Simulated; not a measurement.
# RbCu2Au: what a guessed cell relaxes into, part 2 of 3

Where does this trial cell of RbCu2Au go when cell and atoms are let free?

DFT PBE, scalar-relativistic, plane waves, PAW. The steps go on from the part before.

**3. A loose first relaxation**

input.yaml

```yaml
crystal:
  lattice:
    - [3.74492953, 0.0, 0.0]
    - [-1.87246477, 3.24320411, 0.0]
    - [0.0, 0.0, 10.67003885]
  atoms:
    - { symbol: Rb, position: [0.0, 0.0, 0.0] }
    - { symbol: Cu, position: [0.66666667, 0.33333333, 0.5] }
    - { symbol: Cu, position: [0.33333333, 0.66666667, 0.6930369] }
    - { symbol: Au, position: [0.33333333, 0.66666667, 0.3069631] }
basis:
  ecutwfc: 420
kpoints:
  mp_grid: { grid: [6, 6, 2] }
hamiltonian:
  xc: pbe
scf:
  occupations: { method: gaussian, width: 0.1 }
  lower_state_search: "off"
output:
  forces: true
  stress: true
  eigenvalues: true
relax:
  adjacent_minimum: "off"
  f_tol: 0.04
  max_steps: 70
  cell: { stress_tol: 0.4 }
```

Launch:

```
dft run input.yaml --threads 1 --pin off --max-ram 2560MiB --backend cpu --events-out ev --progress --plain --runs-dir out
```

The program printed:

```text
Warning: RAYON_NUM_THREADS=1 ignored (pool sized by the plan → 1); use --threads N
Engine: dft, aarch64-unknown-linux-gnu
Pseudopotentials: kind: paw
Pseudopotential: Rb, paw, valence charge 9, recommended cutoff 420 eV (normal), Rb.paw
Pseudopotential: Cu, paw, valence charge 19, recommended cutoff 420 eV (normal), Cu.paw
Pseudopotential: Au, paw, valence charge 19, recommended cutoff 420 eV (normal), Au.paw
Functional definition: PBE
  parameter kappa = 0.804
  parameter beta = 0.06672455060314922
  exchange = pbe_x(kappa = kappa, mu = beta*pi^2/3)
  correlation = pbe_c(beta = beta)
Crystal: 4 atoms, lattice volume = 129.594 Å³
Basis set: ecut = 420 eV, 2531 PW (Γ), exchange–correlation on 54×54×144 points (8 copies of the dense FFT grid, shifted against one another)
Bands: 40, of which v1, the nominal top of the filled ones, is band 33 counted from 1 (32 counted from 0)
Symmetry: 6 space group operations
Space group: P3m1 (ITA 156), of the structure as read, at distance tolerance 5.1e-5 Å
k-points: 14 of 72 (time reversal used)
Non-local potential: Rb, projectors of the file, l = 0: 3, l = 1: 2, l = 2: 2
Non-local potential: Cu, projectors of the file, l = 0: 3, l = 1: 2, l = 2: 3, l = 3: 1
Non-local potential: Au, projectors of the file, l = 0: 3, l = 1: 2, l = 2: 2, l = 3: 1
PAW form: soft (Blöchl's): semilocal exchange-correlation on the pseudo side does not see the compensation charge
PAW one-centre angular grid: Rb, 110 points (default); XC on 64 Gauss nodes
PAW one-centre angular grid: Cu, 590 points (default); XC on 64 Gauss nodes
PAW one-centre angular grid: Au, 590 points (default); XC on 64 Gauss nodes
Initial density: superposition of atomic densities (neutral atoms: chi_scale 0, normalization atom), corrected by the library's trained network
Initial wavefunctions: pseudopotential atomic-orbital guess
Functional: x = pbe(κ = 0.804, μ = 0.2195149727645171), c = pbe(β = 0.06672455060314922)
SCF iter   1: F=—  HF=-29663.462160 eV  |F-HF|=—  |Δ(HF+E_count)|=         —  Δρ=3.12e-3  dr2=5.78e-2  ethr=1.77e-3  ⟨swp⟩=7.1  Hψ=2311  notcnv=0  defer=2
preconditioner: auto → LDOS  [metal: Δε(μ)=0.064 eV  Ē_g=6.609 eV  σ=0.100 eV  W_gap=0.32  n_scr=38 (ndim 8)  ℏωp=20.6 eV  f_vac=0.047  D(μ)=3.96/eV (n_scr^D=36)  β→1.0]
SCF iter   2: F=—  HF=-29663.460742 eV  |F-HF|=—  |Δ(HF+E_count)|=   1.42e-3  Δρ=4.93e-3  dr2=2.18e-2  ethr=8.76e-5  ⟨swp⟩=2.3  Hψ=905  notcnv=0  defer=3
SCF iter   3: F=—  HF=-29663.458253 eV  |F-HF|=—  |Δ(HF+E_count)|=   2.49e-3  Δρ=2.56e-3  dr2=8.27e-3  ethr=3.31e-5  ⟨swp⟩=2.0  Hψ=969  notcnv=0  defer=3
SCF iter   4: F=—  HF=-29663.457426 eV  |F-HF|=—  |Δ(HF+E_count)|=   8.26e-4  Δρ=8.16e-4  dr2=2.54e-3  ethr=1.25e-5  ⟨swp⟩=2.0  Hψ=621  notcnv=0  defer=3
SCF iter   5: F=—  HF=-29663.457209 eV  |F-HF|=—  |Δ(HF+E_count)|=   2.18e-4  Δρ=3.16e-4  dr2=3.80e-4  ethr=3.85e-6  ⟨swp⟩=1.3  Hψ=540  notcnv=0  defer=3
SCF iter   6: F=—  HF=-29663.457225 eV  |F-HF|=—  |Δ(HF+E_count)|=   1.61e-5  Δρ=1.84e-4  dr2=4.81e-5  ethr=5.75e-7  ⟨swp⟩=1.3  Hψ=538  notcnv=0  defer=3
SCF iter   7: F=—  HF=-29663.457212 eV  |F-HF|=—  |Δ(HF+E_count)|=   1.28e-5  Δρ=1.11e-4  dr2=1.79e-5  ethr=7.29e-8  ⟨swp⟩=2.0  Hψ=697  notcnv=0  defer=3
SCF iter   8: F=—  HF=-29663.457213 eV  |F-HF|=—  |Δ(HF+E_count)|=   2.54e-7  Δρ=3.49e-5  dr2=4.33e-6  ethr=2.72e-8  ⟨swp⟩=2.1  Hψ=649  notcnv=0  defer=3
SCF iter   9: F=—  HF=-29663.457213 eV  |F-HF|=—  |Δ(HF+E_count)|=   2.87e-8  Δρ=1.31e-5  dr2=7.65e-7  ethr=6.56e-9  ⟨swp⟩=1.6  Hψ=572  notcnv=0  defer=3
SCF iter  10: F=-29663.457213 eV  HF=-29663.457213 eV  |F-HF|=2.80e-8  |Δ(HF+E_count)|=   2.63e-8  Δρ=3.43e-6  dr2=4.24e-8  ethr=1.52e-10  ⟨swp⟩=9.1  Hψ=2547  notcnv=0
SCF 1 converged in 10 iterations: F = -29663.457213 eV  dr2 = 4.24e-8
relax step   1: F+E_penalty+E_count = -29663.45721254 eV  Δ(F+E_penalty+E_count) = +0.000e0 eV  max|allowed force component| = 7.861e-1 eV/Å  Δτ_max = 0.0000 Å  P = -6.387 GPa  Ω = 129.594 Å³  (10 SCF iters, dr2 threshold 1.00e-7 eV, accepted)
Crystal: 4 atoms, lattice volume = 119.439 Å³
Basis set: ecut = 420 eV, 2325 PW (Γ), exchange–correlation on 54×54×144 points (8 copies of the dense FFT grid, shifted against one another)
Initial density: handed on by an earlier stage of this run
Initial wavefunctions: those handed on with the density
iter 1 solved again at ethr=1.87e-3 eV; its pass at ethr=3.10e-3 eV (dr2=1.24e0 eV) is discarded
SCF iter   1: F=—  HF=-29664.247462 eV  |F-HF|=—  |Δ(HF+E_count)|=         —  Δρ=1.86e-2  dr2=1.24e0  ethr=1.87e-3  ⟨swp⟩=1.1  Hψ=2991  notcnv=0
preconditioner: auto → LDOS  [metal: Δε(μ)=0.039 eV  Ē_g=6.567 eV  σ=0.100 eV  W_gap=0.22  n_scr=36 (ndim 8)  ℏωp=21.5 eV  f_vac=0.048  D(μ)=4.83/eV (n_scr^D=38)  β→1.0]
SCF iter   2: F=—  HF=-29664.229150 eV  |F-HF|=—  |Δ(HF+E_count)|=   1.83e-2  Δρ=2.13e-2  dr2=5.78e-1  ethr=1.87e-3  ⟨swp⟩=2.3  Hψ=900  notcnv=0
SCF iter   3: F=—  HF=-29664.128558 eV  |F-HF|=—  |Δ(HF+E_count)|=   1.01e-1  Δρ=8.04e-3  dr2=1.16e-1  ethr=8.75e-4  ⟨swp⟩=2.0  Hψ=941  notcnv=0  defer=26
SCF iter   4: F=—  HF=-29664.124070 eV  |F-HF|=—  |Δ(HF+E_count)|=   4.49e-3  Δρ=8.53e-3  dr2=1.20e-1  ethr=1.76e-4  ⟨swp⟩=2.0  Hψ=852  notcnv=0  defer=26
SCF iter   5: F=—  HF=-29664.110667 eV  |F-HF|=—  |Δ(HF+E_count)|=   1.34e-2  Δρ=1.63e-3  dr2=7.33e-3  ethr=1.76e-4  ⟨swp⟩=1.7  Hψ=689  notcnv=0  defer=26
SCF iter   6: F=—  HF=-29664.110792 eV  |F-HF|=—  |Δ(HF+E_count)|=   1.25e-4  Δρ=9.41e-4  dr2=1.09e-3  ethr=1.11e-5  ⟨swp⟩=2.0  Hψ=749  notcnv=0  defer=26
SCF iter   7: F=—  HF=-29664.110726 eV  |F-HF|=—  |Δ(HF+E_count)|=   6.60e-5  Δρ=3.97e-4  dr2=3.00e-4  ethr=1.65e-6  ⟨swp⟩=2.0  Hψ=680  notcnv=0  defer=26
SCF iter   8: F=—  HF=-29664.110699 eV  |F-HF|=—  |Δ(HF+E_count)|=   2.70e-5  Δρ=2.57e-4  dr2=7.49e-5  ethr=4.55e-7  ⟨swp⟩=2.1  Hψ=674  notcnv=0  defer=26
SCF iter   9: F=—  HF=-29664.110695 eV  |F-HF|=—  |Δ(HF+E_count)|=   3.80e-6  Δρ=3.86e-5  dr2=4.28e-6  ethr=1.14e-7  ⟨swp⟩=2.0  Hψ=678  notcnv=0  defer=26
SCF iter  10: F=-29664.110695 eV  HF=-29664.110696 eV  |F-HF|=2.27e-7  |Δ(HF+E_count)|=   3.01e-7  Δρ=1.65e-5  dr2=2.76e-7  ethr=6.06e-10  ⟨swp⟩=9.9  Hψ=2942  notcnv=0
SCF 2 converged in 10 iterations: F = -29664.110695 eV  dr2 = 2.76e-7
relax step   2: F+E_penalty+E_count = -29664.11069544 eV  Δ(F+E_penalty+E_count) = -6.535e-1 eV  max|allowed force component| = 8.600e-1 eV/Å  Δτ_max = 0.0831 Å  P = -6.191 GPa  Ω = 119.439 Å³  energy of the carried Pulay correction = +1.889e-3 eV  (10 SCF iters, dr2 threshold 4.00e-7 eV, accepted)
Crystal: 4 atoms, lattice volume = 109.865 Å³
Basis set: ecut = 420 eV, 2085 PW (Γ), exchange–correlation on 54×54×144 points (8 copies of the dense FFT grid, shifted against one another)
iter 1 solved again at ethr=2.04e-3 eV; its pass at ethr=3.10e-3 eV (dr2=1.35e0 eV) is discarded
SCF iter   1: F=—  HF=-29664.879704 eV  |F-HF|=—  |Δ(HF+E_count)|=         —  Δρ=2.20e-2  dr2=1.35e0  ethr=2.04e-3  ⟨swp⟩=1.1  Hψ=3193  notcnv=0
preconditioner: auto → LDOS  [metal: Δε(μ)=0.032 eV  Ē_g=6.839 eV  σ=0.100 eV  W_gap=0.18  n_scr=36 (ndim 8)  ℏωp=22.4 eV  f_vac=0.048  D(μ)=3.49/eV (n_scr^D=36)  β→1.0]
SCF iter   2: F=—  HF=-29664.878964 eV  |F-HF|=—  |Δ(HF+E_count)|=   7.39e-4  Δρ=2.72e-2  dr2=7.65e-1  ethr=2.04e-3  ⟨swp⟩=2.9  Hψ=970  notcnv=0  defer=1
SCF iter   3: F=—  HF=-29664.731614 eV  |F-HF|=—  |Δ(HF+E_count)|=   1.47e-1  Δρ=8.29e-3  dr2=1.06e-1  ethr=1.16e-3  ⟨swp⟩=2.3  Hψ=891  notcnv=0  defer=28
SCF iter   4: F=—  HF=-29664.727195 eV  |F-HF|=—  |Δ(HF+E_count)|=   4.42e-3  Δρ=8.21e-3  dr2=1.08e-1  ethr=1.61e-4  ⟨swp⟩=2.0  Hψ=933  notcnv=0  defer=28
SCF iter   5: F=—  HF=-29664.713725 eV  |F-HF|=—  |Δ(HF+E_count)|=   1.35e-2  Δρ=2.34e-3  dr2=8.68e-3  ethr=1.61e-4  ⟨swp⟩=2.1  Hψ=726  notcnv=0  defer=28
SCF iter   6: F=—  HF=-29664.713231 eV  |F-HF|=—  |Δ(HF+E_count)|=   4.94e-4  Δρ=1.17e-3  dr2=9.13e-4  ethr=1.31e-5  ⟨swp⟩=2.0  Hψ=735  notcnv=0  defer=28
SCF iter   7: F=—  HF=-29664.713325 eV  |F-HF|=—  |Δ(HF+E_count)|=   9.47e-5  Δρ=3.92e-4  dr2=2.20e-4  ethr=1.38e-6  ⟨swp⟩=2.0  Hψ=852  notcnv=0  defer=28
SCF iter   8: F=—  HF=-29664.713341 eV  |F-HF|=—  |Δ(HF+E_count)|=   1.53e-5  Δρ=1.50e-4  dr2=5.47e-5  ethr=3.34e-7  ⟨swp⟩=2.0  Hψ=830  notcnv=0  defer=28
SCF iter   9: F=—  HF=-29664.713338 eV  |F-HF|=—  |Δ(HF+E_count)|=   2.31e-6  Δρ=4.56e-5  dr2=6.24e-6  ethr=8.29e-8  ⟨swp⟩=1.6  Hψ=649  notcnv=0  defer=28
SCF iter  10: F=—  HF=-29664.713338 eV  |F-HF|=—  |Δ(HF+E_count)|=   4.29e-8  Δρ=1.98e-5  dr2=4.18e-7  ethr=9.46e-9  ⟨swp⟩=2.0  Hψ=794  notcnv=0  defer=28
SCF iter  11: F=-29664.713338 eV  HF=-29664.713338 eV  |F-HF|=2.82e-7  |Δ(HF+E_count)|=   2.18e-8  Δρ=1.65e-5  dr2=2.66e-7  ethr=6.06e-10  ⟨swp⟩=11.8  Hψ=2868  notcnv=0
SCF 3 converged in 11 iterations: F = -29664.713338 eV  dr2 = 2.66e-7
relax step   3: F+E_penalty+E_count = -29664.71333805 eV  Δ(F+E_penalty+E_count) = -6.026e-1 eV  max|allowed force component| = 7.575e-1 eV/Å  Δτ_max = 0.1194 Å  P = -4.972 GPa  Ω = 109.865 Å³  energy of the carried Pulay correction = +3.818e-3 eV  (11 SCF iters, dr2 threshold 4.00e-7 eV, accepted)
[... 15 lines left out ...]
relax step   4: F+E_penalty+E_count = -29665.12544504 eV  Δ(F+E_penalty+E_count) = -4.121e-1 eV  max|allowed force component| = 3.887e-1 eV/Å  Δτ_max = 0.1165 Å  P = -2.645 GPa  Ω = 101.520 Å³  energy of the carried Pulay correction = +5.630e-3 eV  (10 SCF iters, dr2 threshold 4.00e-7 eV, accepted)
[... 14 lines left out ...]
relax step   5: F+E_penalty+E_count = -29665.30580767 eV  Δ(F+E_penalty+E_count) = -1.804e-1 eV  max|allowed force component| = 1.113e-1 eV/Å  Δτ_max = 0.0652 Å  P = -0.049 GPa  Ω = 95.784 Å³  energy of the carried Pulay correction = +6.954e-3 eV  (9 SCF iters, dr2 threshold 4.00e-7 eV, accepted)
[... 15 lines left out ...]
relax step   6: F+E_penalty+E_count = -29665.36621987 eV  Δ(F+E_penalty+E_count) = -6.041e-2 eV  max|allowed force component| = 8.446e-2 eV/Å  Δτ_max = 0.1361 Å  P = +1.194 GPa  Ω = 93.327 Å³  energy of the carried Pulay correction = +7.541e-3 eV  (10 SCF iters, dr2 threshold 4.00e-7 eV, accepted)
[... 15 lines left out ...]
relax step   7: F+E_penalty+E_count = -29665.38384013 eV  Δ(F+E_penalty+E_count) = -1.762e-2 eV  max|allowed force component| = 2.694e-2 eV/Å  Δτ_max = 0.0535 Å  P = +0.567 GPa  Ω = 96.060 Å³  energy of the carried Pulay correction = +6.888e-3 eV  (10 SCF iters, dr2 threshold 4.00e-7 eV, accepted)
[... 14 lines left out ...]
relax step   8: F+E_penalty+E_count = -29665.38869882 eV  Δ(F+E_penalty+E_count) = -4.859e-3 eV  max|allowed force component| = 9.774e-3 eV/Å  Δτ_max = 0.0163 Å  P = +0.028 GPa  Ω = 98.212 Å³  energy of the carried Pulay correction = +6.385e-3 eV  (9 SCF iters, dr2 threshold 4.00e-7 eV, accepted)
Basis set: ecut = 420 eV, 1971 PW (Γ), exchange–correlation on 54×54×108 points (8 copies of the dense FFT grid, shifted against one another)
Initial wavefunctions: pseudopotential atomic-orbital guess (no wavefunctions were taken with the density)
iter 1 solved again at ethr=5.65e-7 eV; its pass at ethr=3.10e-3 eV (dr2=3.73e-4 eV) is discarded
SCF iter   1: F=—  HF=-29665.384029 eV  |F-HF|=—  |Δ(HF+E_count)|=         —  Δρ=3.28e-4  dr2=2.07e-5  ethr=5.65e-7  ⟨swp⟩=3.0  Hψ=3664  notcnv=0
preconditioner: auto → LDOS  [metal: Δε(μ)=0.061 eV  Ē_g=7.842 eV  σ=0.100 eV  W_gap=0.33  n_scr=36 (ndim 8)  ℏωp=23.7 eV  f_vac=0.063  D(μ)=3.39/eV (n_scr^D=36)  β→1.0]
SCF iter   2: F=—  HF=-29665.384183 eV  |F-HF|=—  |Δ(HF+E_count)|=   1.54e-4  Δρ=9.46e-4  dr2=6.53e-4  ethr=3.13e-8  ⟨swp⟩=2.6  Hψ=1040  notcnv=0
SCF iter   3: F=—  HF=-29665.384135 eV  |F-HF|=—  |Δ(HF+E_count)|=   4.86e-5  Δρ=6.59e-4  dr2=2.65e-4  ethr=3.13e-8  ⟨swp⟩=3.0  Hψ=1155  notcnv=0
SCF iter   4: F=—  HF=-29665.384081 eV  |F-HF|=—  |Δ(HF+E_count)|=   5.41e-5  Δρ=1.28e-4  dr2=3.85e-5  ethr=3.13e-8  ⟨swp⟩=2.0  Hψ=1011  notcnv=0
SCF iter   5: F=—  HF=-29665.384072 eV  |F-HF|=—  |Δ(HF+E_count)|=   9.17e-6  Δρ=2.12e-4  dr2=3.80e-5  ethr=3.13e-8  ⟨swp⟩=2.0  Hψ=1023  notcnv=0
SCF iter   6: F=—  HF=-29665.384067 eV  |F-HF|=—  |Δ(HF+E_count)|=   4.41e-6  Δρ=5.87e-5  dr2=6.57e-6  ethr=3.13e-8  ⟨swp⟩=2.1  Hψ=728  notcnv=0
SCF iter   7: F=—  HF=-29665.384076 eV  |F-HF|=—  |Δ(HF+E_count)|=   9.10e-6  Δρ=1.11e-5  dr2=2.45e-7  ethr=9.96e-9  ⟨swp⟩=1.5  Hψ=600  notcnv=0
SCF iter   8: F=—  HF=-29665.384065 eV  |F-HF|=—  |Δ(HF+E_count)|=   1.08e-5  Δρ=6.75e-6  dr2=4.74e-8  ethr=3.72e-10  ⟨swp⟩=2.1  Hψ=774  notcnv=0
SCF iter   9: F=—  HF=-29665.384065 eV  |F-HF|=—  |Δ(HF+E_count)|=   1.55e-9  Δρ=2.93e-6  dr2=1.22e-8  ethr=7.18e-11  ⟨swp⟩=2.2  Hψ=765  notcnv=0
SCF iter  10: F=-29665.384065 eV  HF=-29665.384065 eV  |F-HF|=8.04e-10  |Δ(HF+E_count)|=  6.33e-10  Δρ=8.60e-7  dr2=1.27e-9  ethr=3.88e-12  ⟨swp⟩=3.0  Hψ=1995  notcnv=0
SCF 9 converged in 10 iterations: F = -29665.384065 eV  dr2 = 1.27e-9
relax step   9: F+E_penalty+E_count = -29665.38406545 eV  Δ(F+E_penalty+E_count) = +4.633e-3 eV  max|allowed force component| = 1.102e-2 eV/Å  Δτ_max = 0.0000 Å  P = +0.025 GPa  Ω = 98.212 Å³  stress off target by 7.34e-2 GPa  SCF on the basis re-selected at this cell (its energy is not comparable with the rows above)  (10 SCF iters)
basis re-selected at this cell: Δ(F+E_penalty+E_count) = +4.633e-3 eV, ΔP = -0.004 GPa vs the last step (what re-selecting the basis moved, of the pressure what is left beyond the Pulay correction that the steps carried, after the strain that the cell walked since its last selection, with what the two solves' SCF thresholds leave and, on support functions, any second-order correction that the steps lacked; it is no measure of the basis error at this ecutwfc). The dense FFT grid was sized anew with the basis: this SCF ran on 27×27×54 points, the steps before it on 27×27×72, so part of this shift can come from that change (see relax.cell in the input reference). This SCF's stress stands 7.34e-2 GPa from its target on what of the cell is left free (relax.cell.stress_tol is 4.00e-1 GPa) and its largest allowed force component is 1.10e-2 eV/Å (relax.f_tol is 4.00e-2 eV/Å): within both
SCF converged after 10 iterations
Free energy (F): -29665.384065 eV
Harris-Foulkes:  -29665.384065 eV  (|F-HF|=8.04e-10)
Internal energy: -29665.367113 eV  (E = F + TS)
E sigma→0 (E₀):  -29665.375589 eV
Entropy (-TS):   -0.016953 eV (-4.238 meV/atom)
Fermi energy:    9.236174 eV
--- Per-component energies (eV) ---
  E_band       = -1435.356293
  E_kinetic    = 1397.908910
  E_local      = -17816.508058  (includes V_loc(G=0)·N_el)
  E_nonlocal   = 1037.348850
  E_hartree    = 7953.227521
  E_xc         = -534.179301
  E_vxc        = -638.279317  (∫ρ·V_xc dr)
  E_paw        = -15660.894048  (= ΣΔE_a)
  E_vpaw       = -1322.285496  (= ΣTr[D̂ρ^β])
  E_aug_tail   = 0.001960  (compensation charges beyond the density's cutoff)
  E_ewald      = -6042.272947
  E_smearing   = -0.016953  (= −TS)
  E_closure    = -0.000000  (closes the sum)
  Σ components = -29665.384065   (vs F -29665.384065, Δ=0.00e0)
--- Forces (eV/Å), atoms counted from 1 ---
  atom   1  Rb    -0.00000000     0.00000000     0.00163882
  atom   2  Cu    -0.00000000     0.00000000     0.00473554
  atom   3  Cu    -0.00000000     0.00000000     0.00467879
  atom   4  Au     0.00000000    -0.00000000    -0.01100319
  max |Σ_I F_I| component: 5.00e-5 eV/Å
--- Stress (GPa, compression-positive) ---
        0.073379       0.000000       0.000000
        0.000000       0.073379       0.000000
        0.000000       0.000000      -0.073014
  P = ⅓ Tr σ = 0.0246 GPa (0.246 kbar)
--- Band table (eV; the first three rows and the last of 14) ---
  k-point 0: bands = ["-102.7254", "-102.6519", "-95.6006", "-60.1291", "-60.1291", "-60.0927", "-60.0647", "-60.0239", "-60.0239", "-47.1083", "-47.0060", "-47.0060", "-18.7652", "-2.8533", "-2.4754", "-2.4754", "2.6872", "4.8184", "5.2715", "5.2715", "5.5571", "5.5571", "6.1373", "6.5984", "6.5984", "7.0460", "7.0533", "7.0533", "7.7774", "7.7774", "7.8315", "8.0156", "8.0156", "8.5994", "12.5563", "14.5785", "14.5785", "15.5929", "17.0950", "17.0950"]
  k-point 1: bands = ["-102.7254", "-102.6518", "-95.6006", "-60.1291", "-60.1291", "-60.0927", "-60.0647", "-60.0239", "-60.0239", "-47.1083", "-47.0060", "-47.0060", "-18.7652", "-2.8603", "-2.4754", "-2.4754", "2.8556", "4.7733", "5.2715", "5.2715", "5.5590", "5.5590", "5.6971", "6.5954", "6.5954", "7.0472", "7.0472", "7.0766", "7.3276", "7.7788", "7.7788", "8.0220", "8.0220", "10.8192", "10.9389", "14.6826", "14.6826", "15.6184", "16.6089", "16.6089"]
  k-point 2: bands = ["-102.7252", "-102.6520", "-95.6005", "-60.1299", "-60.1296", "-60.0934", "-60.0638", "-60.0234", "-60.0234", "-47.1081", "-47.0072", "-47.0063", "-18.7373", "-2.7985", "-2.7527", "-2.5329", "3.0684", "4.9558", "5.2147", "5.3108", "5.5023", "5.7076", "6.2452", "6.6276", "6.6431", "6.9829", "7.0751", "7.1658", "7.7065", "7.7415", "7.7954", "7.9838", "8.0433", "9.1751", "12.9736", "13.4162", "14.7239", "14.9585", "15.0790", "16.3773"]
  k-point 13: bands = ["-102.7248", "-102.6524", "-95.6005", "-60.1325", "-60.1317", "-60.0959", "-60.0607", "-60.0226", "-60.0210", "-47.1077", "-47.0095", "-47.0094", "-18.6379", "-3.1978", "-3.1730", "-2.6000", "4.7429", "4.9020", "5.2439", "5.6519", "5.6684", "6.3849", "6.5955", "6.8372", "6.8691", "6.8948", "6.9584", "7.3701", "7.6093", "7.6424", "7.8946", "8.2099", "9.2719", "10.2361", "10.4164", "11.5987", "11.7684", "12.8181", "14.0432", "14.2525"]
--- Relaxed structure (8 steps of the walk, 8 accepted, 1 SCFs on fresh bases) ---
  F+E_penalty+E_count = -29665.38406545 eV   max|allowed force component| = 1.102e-2 eV/Å   (the final SCF, on the basis selected at the relaxed cell)
  cell:  # Å, volume = 98.2124 Å³
    - [3.756390998724865, 2.8955863265844963e-9, -1.521323665242006e-16]
    - [-1.878195501870084, 3.2531300299951393, 5.066724007792488e-17]
    - [-4.3345495489327655e-16, -8.356171936281472e-17, 8.037003376087155]
  atoms:
    - { symbol: Rb, position: [-8.592559190741998e-17, 5.266641349632419e-17, -0.005043302102949672] }
    - { symbol: Cu, position: [0.6666666666666667, 0.3333333333333334, 0.5177081066215319] }
    - { symbol: Cu, position: [0.33333333333333326, 0.6666666666666667, 0.6575958428753229] }
    - { symbol: Au, position: [0.33333333333333326, 0.6666666666666667, 0.3297393526060946] }
```

Run time: 86 s. Hardware: 1 thread of Arm Neoverse V1, shared host; peak memory 0.46 GiB.

The steps of the relaxation:

```csv
step,energy from step 1 (eV/cell),largest force component (eV/Å),pressure (GPa),volume (Å³)
1,0.0000,0.7861,-6.39,129.59
2,-0.6535,0.8600,-6.19,119.44
3,-1.2561,0.7575,-4.97,109.86
4,-1.6682,0.3887,-2.65,101.52
5,-1.8486,0.1113,-0.05,95.78
6,-1.9090,0.0845,1.19,93.33
7,-1.9266,0.0269,0.57,96.06
8,-1.9315,0.0098,0.03,98.21
9,-1.9269,0.0110,0.02,98.21
```

Step 1 is the start. Step 9 repeats the geometry before it on a plane-wave basis chosen anew for that cell, so its energy need not be comparable with the rows above.

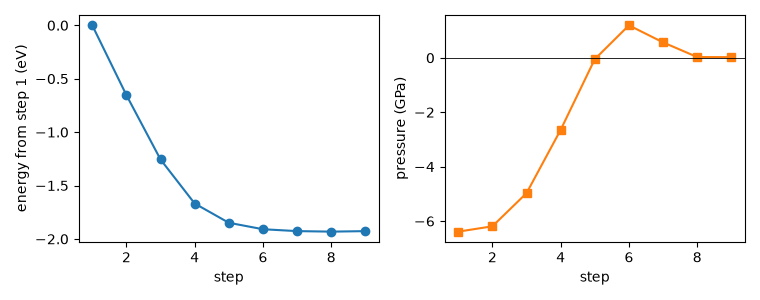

Energy and pressure along the relaxation.

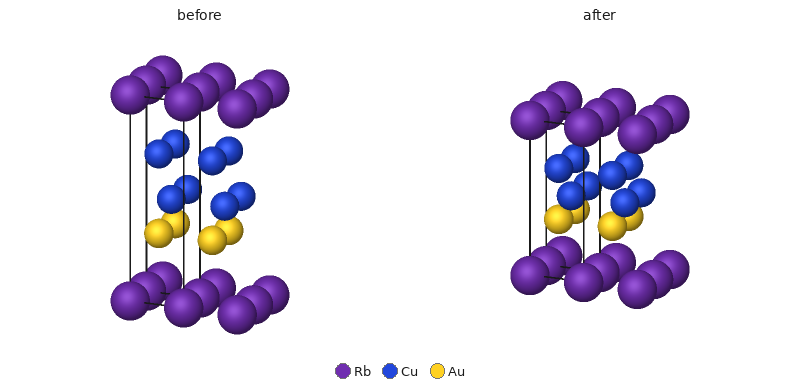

Before and after, at one scale.

|  | before | after | change |
| --- | --- | --- | --- |
| a (Å) | 3.745 | 3.756 | +0.3 % |
| b (Å) | 3.745 | 3.756 | +0.3 % |
| c (Å) | 10.670 | 8.037 | -24.7 % |
| volume (Å³/atom) | 32.40 | 24.55 | -24.2 % |
| shortest distance (Å) | 2.986 | 2.443 | -18.2 % |
| space group (0.01 Å) | P3m1 | P3m1 | same |

Forces and stress were held to the start's 6 operations: a distortion of lower symmetry was not tested.

(Continued in part 3 of 3.)
